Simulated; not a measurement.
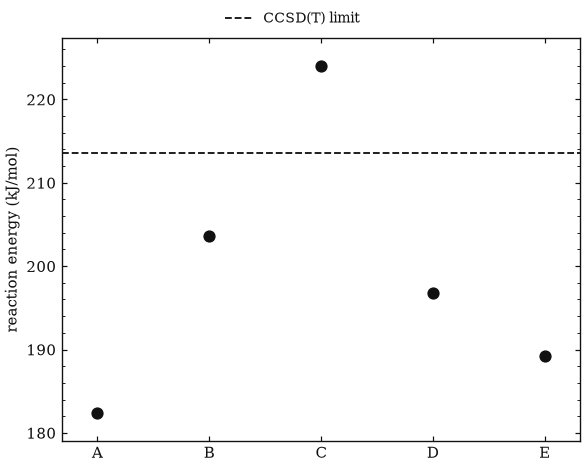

Electronic reaction energy of C₂H₈GeS (C[S][GeH2][CH3]) → CH₄Ge ([CH3][GeH]) [singlet] + CH₄S (CS) (SMILES in brackets) at several levels (functionals in def2-TZVPP unless a basis is named), isolated molecules at PBE0-D4 triple-zeta geometries, minima by their frequencies, no zero-point or thermal terms. The line is frozen-core CCSD(T) at the basis limit (MP2 extrapolated from triple and quadruple zeta, plus CCSD(T) less MP2 in a smaller set). No dispersion term is added to revPBE, LC-wPBE and CAM-B3LYP. The distance of HF/def2-SVP to the limit includes basis error. The limit lies 4.8 kJ/mol from CCSD(T)/def2-TZVPP, so the line itself is uncertain by a part of that.

> The letters stand for CAM-B3LYP, HF/def2-SVP, LC-wPBE, revPBE and revPBE-D4. Which is which?

A: revPBE (182.4 kJ/mol); B: revPBE-D4 (203.6 kJ/mol); C: LC-wPBE (224.0 kJ/mol); D: CAM-B3LYP (196.8 kJ/mol); E: HF/def2-SVP (189.2 kJ/mol).

Known limits of this run: no scalar relativity up to krypton; outer-core shells are correlated without core-valence functions, which makes the correlated values less sure; one conformer of each flexible molecule.
